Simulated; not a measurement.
# The perfect (6,6) C nanotube

What gap, if any, does the (6,6) C nanotube have, and how does it change with the functional and under strain?

Method: DFT PBE, plane waves, PAW; relaxation of a wire's period, in the first sound run; inputs show where later runs differ.

## (1) The structure

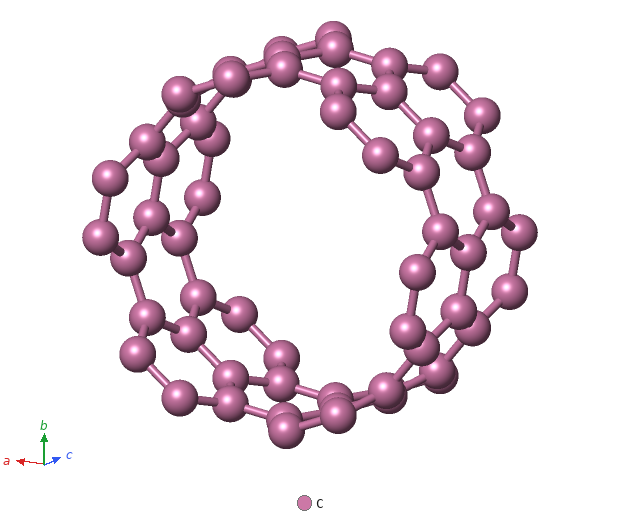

The cell as given, at a slant to the c axis (carbon pink). 1×1×2 cells are drawn. Some periodic images of atoms are drawn too.

The cell holds 24 atoms: 24 C. Its edges and angles: a = 14.936 Å, b = 14.936 Å, c = 2.460 Å, α = 90.0°, β = 90.0°, γ = 90.0°. Vacuum lies along a and b. The structure's axis is c.

## (2) Relaxation of atoms and period

Band widths follow the bond lengths, so the wire is relaxed first. The atoms and the third cell vector are free; the box across stays fixed as vacuum. A Fermi-Dirac smearing is set since the result may be a metal. The pressure printed is a third of the stress's trace over the whole box, vacuum included; only the stress along the axis is relaxed.

input.yaml

```yaml
crystal:
  lattice:
    - [14.936, 0.0, 0.0]
    - [0.0, 14.936, 0.0]
    - [0.0, 0.0, 2.4595121467]
  atoms:
    - { symbol: C, position: [0.75593668, 0.593153348, 0.0] }
    - { symbol: C, position: [0.772362124, 0.500000023, 0.0] }
    - { symbol: C, position: [0.231775714, 0.547295206, 0.5] }
    - { symbol: C, position: [0.264127524, 0.636181074, 0.5] }
    - { symbol: C, position: [0.264127524, 0.363818972, 0.5] }
    - { symbol: C, position: [0.324929039, 0.291358549, 0.5] }
    - { symbol: C, position: [0.406846698, 0.75593668, 0.5] }
    - { symbol: C, position: [0.500000023, 0.772362124, 0.5] }
    - { symbol: C, position: [0.500000023, 0.227637922, 0.5] }
    - { symbol: C, position: [0.593153348, 0.244063366, 0.5] }
    - { symbol: C, position: [0.675071007, 0.708641497, 0.5] }
    - { symbol: C, position: [0.735872522, 0.636181074, 0.5] }
    - { symbol: C, position: [0.735872522, 0.363818972, 0.5] }
    - { symbol: C, position: [0.768224332, 0.452704841, 0.5] }
    - { symbol: C, position: [0.227637922, 0.500000023, 0.0] }
    - { symbol: C, position: [0.244063366, 0.406846698, 0.0] }
    - { symbol: C, position: [0.291358549, 0.675071007, 0.0] }
    - { symbol: C, position: [0.363818972, 0.735872522, 0.0] }
    - { symbol: C, position: [0.363818972, 0.264127524, 0.0] }
    - { symbol: C, position: [0.452704841, 0.231775714, 0.0] }
    - { symbol: C, position: [0.547295206, 0.768224332, 0.0] }
    - { symbol: C, position: [0.636181074, 0.735872522, 0.0] }
    - { symbol: C, position: [0.636181074, 0.264127524, 0.0] }
    - { symbol: C, position: [0.708641497, 0.324929039, 0.0] }
kpoints:
  mp_grid: { grid: [1, 1, 33] }
scf:
  occupations: { method: fermi_dirac, width: 0.05 }
hamiltonian:
  xc: pbe
relax:
  cell: { fix: [a, b, alpha, beta, gamma] }
  max_steps: 60
```

Command:

```console
dft run input.yaml --threads 4 --pin off --max-ram 16384MiB --backend cpu --events-out ev --progress --plain --runs-dir out
```

Numbers of over 12 decimals in the logs are rounded to 6 here.

The program printed:

```text
Engine: dft, aarch64-unknown-linux-gnu
Pseudopotentials: kind: paw
Pseudopotential: C, paw, valence charge 4, recommended cutoff 420 eV (normal), C.paw
Functional definition: PBE
  parameter kappa = 0.804
  parameter beta = 0.066725
  exchange = pbe_x(kappa = kappa, mu = beta*pi^2/3)
  correlation = pbe_c(beta = beta)
Crystal: 24 atoms, lattice volume = 548.678 Å³
Basis set: ecut = 420 eV, 10661 PW (Γ), exchange–correlation on 200×200×36 points (8 copies of the dense FFT grid, shifted against one another)
Bands: 72, of which v1, the nominal top of the filled ones, is band 48 counted from 1 (47 counted from 0)
Symmetry: 8 space group operations
Space group: P42/m (ITA 84), of the structure as read, at distance tolerance 8.2e-5 Å
k-points: 17 of 33
Non-local potential: C, projectors of the file, l = 0: 2, l = 1: 2, l = 2: 1
PAW form: soft (Blöchl's): semilocal exchange-correlation on the pseudo side does not see the compensation charge
PAW one-centre angular grid: C, 110 points (default); XC on 64 Gauss nodes
Initial density: superposition of atomic densities (neutral atoms: chi_scale 0, normalization atom), corrected by the library's trained network
Initial wavefunctions: pseudopotential atomic-orbital guess
Functional: x = pbe(κ = 0.804, μ = 0.219515), c = pbe(β = 0.066725)
SCF iter   1: F=—  HF=-6019.691696 eV  |F-HF|=—  |Δ(HF+E_count)|=         —  Δρ=2.79e-3  dr2=5.92e-2  ethr=1.77e-3  ⟨swp⟩=13.1  Hψ=8508  notcnv=0  defer=152
preconditioner: auto → Resta (q_TF=auto, 2.040 Å⁻¹)  ε∞=2.2  [insulator: Δε(μ)=0.385 eV  Ē_g=14.444 eV  σ=0.050 eV  W_gap=0.96  n_scr=68 (ndim 8)  ℏωp=15.5 eV  f_vac=0.583  D(μ)=0.17/eV (n_scr^D=0)  ε∞_Penn≈2.2  vacuum switching on, ρ_ref=1.5e-2 e/Å³]
SCF iter   2: F=—  HF=-6019.693289 eV  |F-HF|=—  |Δ(HF+E_count)|=   1.59e-3  Δρ=1.33e-3  dr2=6.75e-3  ethr=6.16e-5  ⟨swp⟩=2.1  Hψ=1966  notcnv=0  defer=277
SCF iter   3: F=—  HF=-6019.696555 eV  |F-HF|=—  |Δ(HF+E_count)|=   3.27e-3  Δρ=4.47e-4  dr2=8.27e-4  ethr=7.04e-6  ⟨swp⟩=2.7  Hψ=1551  notcnv=0  defer=277
SCF iter   4: F=—  HF=-6019.699137 eV  |F-HF|=—  |Δ(HF+E_count)|=   2.58e-3  Δρ=5.49e-5  dr2=1.58e-5  ethr=8.62e-7  ⟨swp⟩=3.4  Hψ=1863  notcnv=0  defer=277
SCF iter   5: F=—  HF=-6019.698657 eV  |F-HF|=—  |Δ(HF+E_count)|=   4.81e-4  Δρ=3.50e-5  dr2=1.58e-5  ethr=1.64e-8  ⟨swp⟩=2.0  Hψ=1886  notcnv=0  defer=281
SCF iter   6: F=—  HF=-6019.698654 eV  |F-HF|=—  |Δ(HF+E_count)|=   2.95e-6  Δρ=3.76e-6  dr2=1.13e-7  ethr=1.04e-10  ⟨swp⟩=4.5  Hψ=5111  notcnv=0
SCF iter   7: F=-6019.698654 eV  HF=-6019.698654 eV  |F-HF|=7.05e-9  |Δ(HF+E_count)|=   1.95e-7  Δρ=1.48e-6  dr2=1.15e-8  ethr=1.04e-10  ⟨swp⟩=4.3  Hψ=3560  notcnv=0
SCF 1 converged in 7 iterations: F = -6019.698654 eV  dr2 = 1.15e-8
  greatest PAW one-centre occupation: 0.675 electrons in one spin orbital (limit 2), on the C atom at site 20 (counted from 0), in its partial waves of l = 0
relax step   1: F+E_penalty+E_count = -6019.69865406 eV  Δ(F+E_penalty+E_count) = +0.000e0 eV  max|allowed force component| = 1.636e-1 eV/Å  Δτ_max = 0.0000 Å  P = +2.102 GPa  Ω = 548.678 Å³  fix = [a, b, alpha, beta, gamma]  reactions: a +2.247, b +2.247 GPa  (7 SCF iters, dr2 threshold 1.00e-7 eV, accepted)
Crystal: 24 atoms, lattice volume = 549.345 Å³
Basis set: ecut = 420 eV, 10677 PW (Γ), exchange–correlation on 200×200×36 points (8 copies of the dense FFT grid, shifted against one another)
Initial density: handed on by an earlier stage of this run
Initial wavefunctions: those handed on with the density
iter 1 solved again at ethr=2.74e-4 eV; its pass at ethr=3.10e-3 eV (dr2=2.63e-1 eV) is discarded
SCF iter   1: F=—  HF=-6019.853788 eV  |F-HF|=—  |Δ(HF+E_count)|=         —  Δρ=7.41e-3  dr2=2.59e-1  ethr=2.74e-4  ⟨swp⟩=5.8  Hψ=5475  notcnv=0  defer=1
preconditioner: auto → Resta (q_TF=auto, 2.040 Å⁻¹)  ε∞=2.2  [insulator: Δε(μ)=0.330 eV  Ē_g=14.234 eV  σ=0.050 eV  W_gap=0.93  n_scr=68 (ndim 8)  ℏωp=15.5 eV  f_vac=0.581  D(μ)=0.22/eV (n_scr^D=0)  ε∞_Penn≈2.2  vacuum switching on, ρ_ref=1.5e-2 e/Å³]
SCF iter   2: F=—  HF=-6019.781913 eV  |F-HF|=—  |Δ(HF+E_count)|=   7.19e-2  Δρ=2.80e-3  dr2=1.88e-2  ethr=2.70e-4  ⟨swp⟩=3.6  Hψ=2327  notcnv=0  defer=15
SCF iter   3: F=—  HF=-6019.778185 eV  |F-HF|=—  |Δ(HF+E_count)|=   3.73e-3  Δρ=9.44e-4  dr2=2.71e-3  ethr=1.96e-5  ⟨swp⟩=2.2  Hψ=1796  notcnv=0  defer=15
SCF iter   4: F=—  HF=-6019.777665 eV  |F-HF|=—  |Δ(HF+E_count)|=   5.20e-4  Δρ=6.12e-5  dr2=1.52e-5  ethr=2.82e-6  ⟨swp⟩=2.3  Hψ=1642  notcnv=0  defer=15
SCF iter   5: F=—  HF=-6019.777399 eV  |F-HF|=—  |Δ(HF+E_count)|=   2.66e-4  Δρ=1.34e-5  dr2=1.45e-6  ethr=2.50e-9  ⟨swp⟩=5.0  Hψ=4411  notcnv=0
SCF iter   6: F=-6019.777398 eV  HF=-6019.777399 eV  |F-HF|=3.60e-7  |Δ(HF+E_count)|=   2.01e-7  Δρ=6.26e-6  dr2=4.29e-7  ethr=1.51e-9  ⟨swp⟩=2.4  Hψ=3968  notcnv=0
SCF 2 converged in 6 iterations: F = -6019.777398 eV  dr2 = 4.29e-7
  greatest PAW one-centre occupation: 0.672 electrons in one spin orbital (limit 2), on the C atom at site 13 (counted from 0), in its partial waves of l = 0
relax step   2: F+E_penalty+E_count = -6019.77739828 eV  Δ(F+E_penalty+E_count) = -7.874e-2 eV  max|allowed force component| = 6.961e-2 eV/Å  Δτ_max = 0.0313 Å  P = +0.661 GPa  Ω = 549.345 Å³  energy of the carried Pulay correction = -8.840e-4 eV  fix = [a, b, alpha, beta, gamma]  reactions: a +0.613, b +0.613 GPa  (6 SCF iters, dr2 threshold 2.40e-6 eV, accepted)
Crystal: 24 atoms, lattice volume = 550.155 Å³
Basis set: ecut = 420 eV, 10701 PW (Γ), exchange–correlation on 200×200×36 points (8 copies of the dense FFT grid, shifted against one another)
iter 1 solved again at ethr=3.12e-5 eV; its pass at ethr=3.10e-3 eV (dr2=2.99e-2 eV) is discarded
SCF iter   1: F=—  HF=-6019.793965 eV  |F-HF|=—  |Δ(HF+E_count)|=         —  Δρ=2.55e-3  dr2=3.16e-2  ethr=3.12e-5  ⟨swp⟩=2.1  Hψ=4363  notcnv=0
preconditioner: auto → Resta (q_TF=auto, 2.039 Å⁻¹)  ε∞=2.2  [insulator: Δε(μ)=0.311 eV  Ē_g=14.227 eV  σ=0.050 eV  W_gap=0.91  n_scr=68 (ndim 8)  ℏωp=15.5 eV  f_vac=0.580  D(μ)=0.24/eV (n_scr^D=0)  ε∞_Penn≈2.2  vacuum switching on, ρ_ref=1.5e-2 e/Å³]
SCF iter   2: F=—  HF=-6019.785017 eV  |F-HF|=—  |Δ(HF+E_count)|=   8.95e-3  Δρ=9.72e-4  dr2=2.39e-3  ethr=3.12e-5  ⟨swp⟩=2.0  Hψ=1753  notcnv=0
SCF iter   3: F=—  HF=-6019.784492 eV  |F-HF|=—  |Δ(HF+E_count)|=   5.26e-4  Δρ=3.18e-4  dr2=3.11e-4  ethr=2.49e-6  ⟨swp⟩=2.2  Hψ=1878  notcnv=0
SCF iter   4: F=—  HF=-6019.784219 eV  |F-HF|=—  |Δ(HF+E_count)|=   2.73e-4  Δρ=2.10e-5  dr2=2.80e-6  ethr=3.24e-7  ⟨swp⟩=2.1  Hψ=1663  notcnv=0
SCF iter   5: F=—  HF=-6019.784221 eV  |F-HF|=—  |Δ(HF+E_count)|=   2.10e-6  Δρ=1.19e-5  dr2=1.65e-6  ethr=1.49e-9  ⟨swp⟩=4.9  Hψ=4155  notcnv=0
SCF iter   6: F=-6019.784221 eV  HF=-6019.784221 eV  |F-HF|=2.98e-8  |Δ(HF+E_count)|=   3.21e-7  Δρ=3.45e-6  dr2=6.45e-8  ethr=1.49e-9  ⟨swp⟩=4.0  Hψ=3485  notcnv=0
SCF 3 converged in 6 iterations: F = -6019.784221 eV  dr2 = 6.45e-8
  greatest PAW one-centre occupation: 0.671 electrons in one spin orbital (limit 2), on the C atom at site 15 (counted from 0), in its partial waves of l = 0
relax step   3: F+E_penalty+E_count = -6019.78422062 eV  Δ(F+E_penalty+E_count) = -6.822e-3 eV  max|allowed force component| = 2.702e-2 eV/Å  Δτ_max = 0.0107 Å  P = +0.011 GPa  Ω = 550.155 Å³  energy of the carried Pulay correction = -1.955e-3 eV  fix = [a, b, alpha, beta, gamma]  reactions: a +0.016, b +0.016 GPa  (6 SCF iters, dr2 threshold 1.43e-6 eV, accepted)
[...]
relax step   4: F+E_penalty+E_count = -6019.78427330 eV  Δ(F+E_penalty+E_count) = -5.267e-5 eV  max|allowed force component| = 3.230e-3 eV/Å  Δτ_max = 0.0012 Å  P = -0.012 GPa  Ω = 550.185 Å³  energy of the carried Pulay correction = -1.995e-3 eV  fix = [a, b, alpha, beta, gamma]  reactions: a -0.013, b -0.013 GPa  (5 SCF iters, dr2 threshold 4.56e-8 eV, accepted)
Initial wavefunctions: pseudopotential atomic-orbital guess (no wavefunctions were taken with the density)
iter 1 solved again at ethr=4.85e-7 eV; its pass at ethr=3.10e-3 eV (dr2=4.65e-4 eV) is discarded
SCF iter   1: F=—  HF=-6019.786287 eV  |F-HF|=—  |Δ(HF+E_count)|=         —  Δρ=1.22e-5  dr2=1.19e-7  ethr=4.85e-7  ⟨swp⟩=11.9  Hψ=13889  notcnv=0  defer=14
eigensolver tolerance schedule: the retry pair's looser diagonalisation over-reported the residual by 3920.91 of it (diagonalisation noise at 1.58 of the residual, at the tolerance the schedule requests for it); recorded, not acted on — ethr = c·dr2/N_el stays at c = 1.0e-1
preconditioner: auto → Resta (q_TF=auto, 2.039 Å⁻¹)  ε∞=2.2  [insulator: Δε(μ)=0.305 eV  Ē_g=14.253 eV  σ=0.050 eV  W_gap=0.91  n_scr=68 (ndim 8)  ℏωp=15.5 eV  f_vac=0.580  D(μ)=0.25/eV (n_scr^D=0)  ε∞_Penn≈2.2  vacuum switching on, ρ_ref=1.5e-2 e/Å³]
SCF iter   2: F=—  HF=-6019.786092 eV  |F-HF|=—  |Δ(HF+E_count)|=   1.95e-4  Δρ=6.18e-6  dr2=2.70e-8  ethr=1.24e-10  ⟨swp⟩=3.7  Hψ=3115  notcnv=0  defer=11
SCF iter   3: F=—  HF=-6019.786099 eV  |F-HF|=—  |Δ(HF+E_count)|=   7.28e-6  Δρ=1.52e-6  dr2=8.04e-9  ethr=2.81e-11  ⟨swp⟩=3.0  Hψ=2202  notcnv=0  defer=11
SCF iter   4: F=—  HF=-6019.786100 eV  |F-HF|=—  |Δ(HF+E_count)|=   5.30e-7  Δρ=2.79e-7  dr2=3.49e-10  ethr=8.37e-12  ⟨swp⟩=2.0  Hψ=1519  notcnv=0  defer=11
SCF iter   5: F=-6019.786100 eV  HF=-6019.786100 eV  |F-HF|=1.56e-10  |Δ(HF+E_count)|=  8.39e-10  Δρ=1.12e-7  dr2=3.04e-11  ethr=1.00e-12  ⟨swp⟩=4.0  Hψ=3712  notcnv=0
SCF 5 converged in 5 iterations: F = -6019.786100 eV  dr2 = 3.04e-11
relax step   5: F+E_penalty+E_count = -6019.78609958 eV  Δ(F+E_penalty+E_count) = -1.826e-3 eV  max|allowed force component| = 3.011e-3 eV/Å  Δτ_max = 0.0000 Å  P = -0.006 GPa  Ω = 550.185 Å³  fix = [a, b, alpha, beta, gamma]  reactions: a -0.001, b -0.001 GPa  stress off target by 1.54e-2 GPa on what of the cell is left free  SCF on the basis re-selected at this cell (its energy is not comparable with the rows above)  (5 SCF iters)
basis re-selected at this cell: Δ(F+E_penalty+E_count) = -1.826e-3 eV, ΔP = +0.006 GPa vs the last step (what re-selecting the basis moved, of the pressure what is left beyond the Pulay correction that the steps carried, after the strain that the cell walked since its last selection, with what the two solves' SCF thresholds leave and, on support functions, any second-order correction that the steps lacked; it is no m [...]
SCF converged after 5 iterations
Free energy (F): -6019.786100 eV
Harris-Foulkes:  -6019.786100 eV  (|F-HF|=1.56e-10)
Internal energy: -6019.783291 eV  (E = F + TS)
E sigma→0 (E₀):  -6019.784695 eV
Entropy (-TS):   -0.002809 eV (-0.117 meV/atom)
Fermi energy:    0.128685 eV
--- Per-component energies (eV) ---
  E_band       = -873.130400
  E_kinetic    = 2177.440355
  E_local      = -19084.811414  (includes V_loc(G=0)·N_el)
  E_nonlocal   = 654.294378
  E_hartree    = 8483.046694
  E_xc         = -1149.929160
  E_vxc        = -1423.478537  (∫ρ·V_xc dr)
  E_paw        = -2383.758156  (= ΣΔE_a)
  E_vpaw       = -162.669064  (= ΣTr[D̂ρ^β])
  E_aug_tail   = 0.000182  (compensation charges beyond the density's cutoff)
  E_ewald      = 5283.933830
  E_smearing   = -0.002809  (= −TS)
  E_closure    = -0.000000  (closes the sum)
  Σ components = -6019.786100   (vs F -6019.786100, Δ=0.00e0)
--- Forces (eV/Å), atoms counted from 1 ---
  atom   1  C     -0.00080966     0.00258406     0.00000000
  atom   2  C     -0.00006080    -0.00280846    -0.00000000
  atom   3  C     -0.00064989    -0.00301095     0.00000000
  atom   4  C      0.00126017     0.00224632     0.00000000
  atom   5  C     -0.00175851     0.00259930     0.00000000
  atom   6  C      0.00231329    -0.00238903     0.00000000
  atom   7  C     -0.00258406    -0.00080966     0.00000000
  atom   8  C      0.00280846    -0.00006080     0.00000000
  atom   9  C     -0.00280846     0.00006080    -0.00000000
  atom  10  C      0.00258406     0.00080966    -0.00000000
  atom  11  C     -0.00231329     0.00238903    -0.00000000
  atom  12  C      0.00175851    -0.00259930    -0.00000000
  atom  13  C     -0.00126017    -0.00224632    -0.00000000
  atom  14  C      0.00064989     0.00301095    -0.00000000
  atom  15  C      0.00006080     0.00280846     0.00000000
  atom  16  C      0.00080966    -0.00258406    -0.00000000
  atom  17  C     -0.00238903    -0.00231329     0.00000000
  atom  18  C      0.00259930     0.00175851     0.00000000
  atom  19  C     -0.00224632     0.00126017    -0.00000000
  atom  20  C      0.00301095    -0.00064989    -0.00000000
  atom  21  C     -0.00301095     0.00064989     0.00000000
  atom  22  C      0.00224632    -0.00126017     0.00000000
  atom  23  C     -0.00259930    -0.00175851    -0.00000000
  atom  24  C      0.00238903     0.00231329    -0.00000000
  max |Σ_I F_I| component: 4.34e-19 eV/Å
--- Stress (GPa, compression-positive) ---
       -0.001137       0.000000       0.000000
       -0.000000      -0.001137      -0.000000
        0.000000      -0.000000      -0.015413
  P = ⅓ Tr σ = -0.0059 GPa (-0.059 kbar)
--- Relaxed structure (4 steps of the walk, 4 accepted, 1 SCFs on fresh bases) ---
  F+E_penalty+E_count = -6019.78609958 eV   max|allowed force component| = 3.011e-3 eV/Å   (the final SCF, on the basis selected at the relaxed cell)
  cell:  # Å, volume = 550.1851 Å³
    - [14.936, 0, 0.0]
    - [0, 14.936, 0.0]
    - [0.0, 0.0, 2.466268]
  atoms:
    - { symbol: C, position: [0.758549, 0.594231, 0.0] }
    - { symbol: C, position: [0.775197, 0.500184, 0.0] }
    - { symbol: C, position: [0.228963, 0.547668, 0.500000] }
    - { symbol: C, position: [0.261584, 0.637435, 0.500000] }
    - { symbol: C, position: [0.261777, 0.362249, 0.500000] }
    - { symbol: C, position: [0.323207, 0.289118, 0.500000] }
    - { symbol: C, position: [0.405769, 0.758549, 0.500000] }
    - { symbol: C, position: [0.499816, 0.775197, 0.500000] }
    - { symbol: C, position: [0.500184, 0.224803, 0.500000] }
    - { symbol: C, position: [0.594231, 0.241451, 0.500000] }
    - { symbol: C, position: [0.676793, 0.710882, 0.500000] }
    - { symbol: C, position: [0.738223, 0.637751, 0.500000] }
    - { symbol: C, position: [0.738416, 0.362565, 0.500000] }
    - { symbol: C, position: [0.771037, 0.452332, 0.500000] }
    - { symbol: C, position: [0.224803, 0.499816, 0.0] }
    - { symbol: C, position: [0.241451, 0.405769, 0.0] }
    - { symbol: C, position: [0.289118, 0.676793, 0.0] }
    - { symbol: C, position: [0.362249, 0.738223, 0.0] }
    - { symbol: C, position: [0.362565, 0.261584, 0.0] }
    - { symbol: C, position: [0.452332, 0.228963, 0.0] }
    - { symbol: C, position: [0.547668, 0.771037, 0.0] }
    - { symbol: C, position: [0.637435, 0.738416, 0.0] }
    - { symbol: C, position: [0.637751, 0.261777, 0.0] }
    - { symbol: C, position: [0.710882, 0.323207, 0.0] }
```

Wall time 65 s (4 threads of Arm Neoverse V1, shared host); peak memory 1.5 GiB; 4.2 min of CPU time.

Step by step:

```tsv
step	energy less that of the first step (eV)	largest force component (eV/Å)	pressure (GPa)	volume (Å³)
1	0.0000	0.1636	2.10	548.68
2	-0.0787	0.0696	0.66	549.35
3	-0.0856	0.0270	0.01	550.15
4	-0.0856	0.0032	-0.01	550.19
5*	-0.0874	0.0030	-0.01	550.19
```

Relaxation steps marked * repeat the geometry before them on a plane-wave basis chosen anew for their cell, so energy and pressure can jump there.

The run keeps the 8 symmetry operations that it works with, so distortions that break them were not tested.

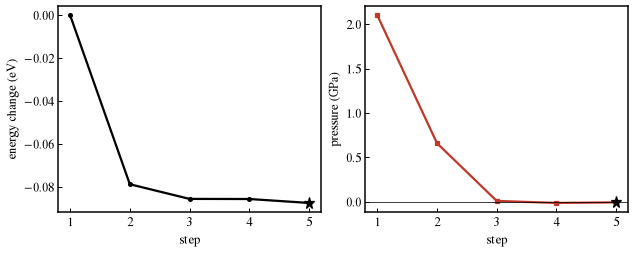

Energy and pressure along the relaxation. Stars mark steps on a basis chosen anew.

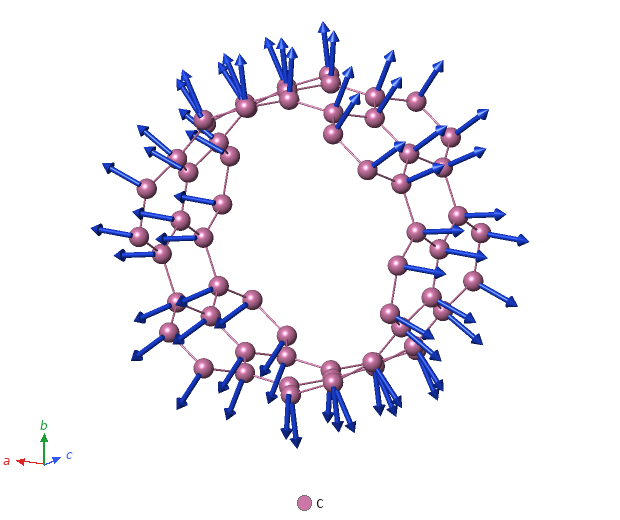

Displacements in the relaxation, exaggerated, measured against the changing cell; the longest in the cell stands for 0.04 Å. 1×1×2 cells are drawn. Some periodic images of atoms are drawn too.

```tsv
cell as run	before	after	change
c (Å)	2.460	2.466	+0.3 %
```

The atoms that moved most (Å, along periodic axes as changes of fractional coordinates times the final cell, across vacuum about the mean position):

```tsv
atom	dx	dy	dz	length
C2	0.042	0.003	0.000	0.042
C8	-0.003	0.042	0.000	0.042
C9	0.003	-0.042	0.000	0.042
C15	-0.042	-0.003	0.000	0.042
C14	0.042	-0.006	0.000	0.042
C20	-0.006	-0.042	0.000	0.042
C21	0.006	0.042	0.000	0.042
C3	-0.042	0.006	0.000	0.042
```

Numbers from this step:

* energy at zero smearing: -6019.7847 eV
* cell length along the wire: 2.466 Å

The cell's length comes to 2.466 Å with spin left out.

(Continued in part 2 of 3.)

[Logs are printed without paths, hosts, clocks, repeated set-up lines and the standing remarks that a program may print on its own settings, such as how far it seeks lower states.]

[Hosts, paths, dates, database ids (printed as entryN), source tags and the programs' standing remarks are cut or masked in the printed files.]
